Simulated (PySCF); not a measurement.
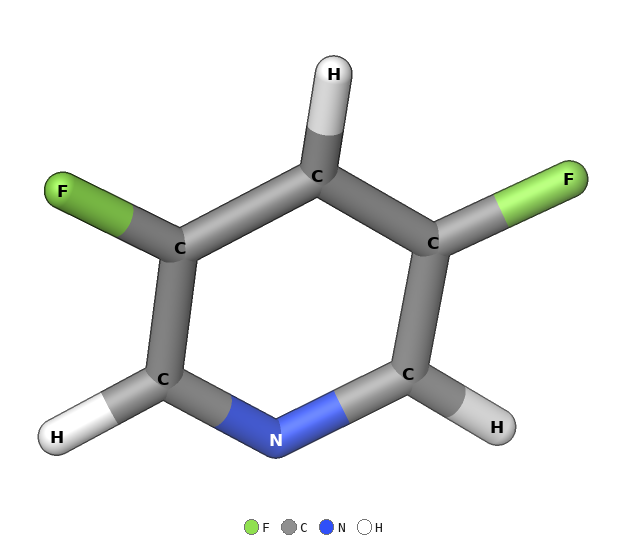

The geometry was computed by an optimisation with GFN2-xTB. No frequency run is at hand to confirm it as a minimum. Level of theory: CAM-B3LYP/def2-SVPD, gas phase (PySCF 2.14.0). Excitations: vertical, linear response.

**What is the lowest vertical singlet excitation?**

5.13 eV.

**What is the dipole moment?**

0.77 D.

**Estimate the mean static polarisability.**

62.2 bohr³.

**What is the HOMO energy (Kohn–Sham orbital)?**

−9.09 eV.

The TDDFT CAM-B3LYP/def2-SVPD run behind this (11 atoms in its input) took 29 s of wall time on one thread (processor not recorded).
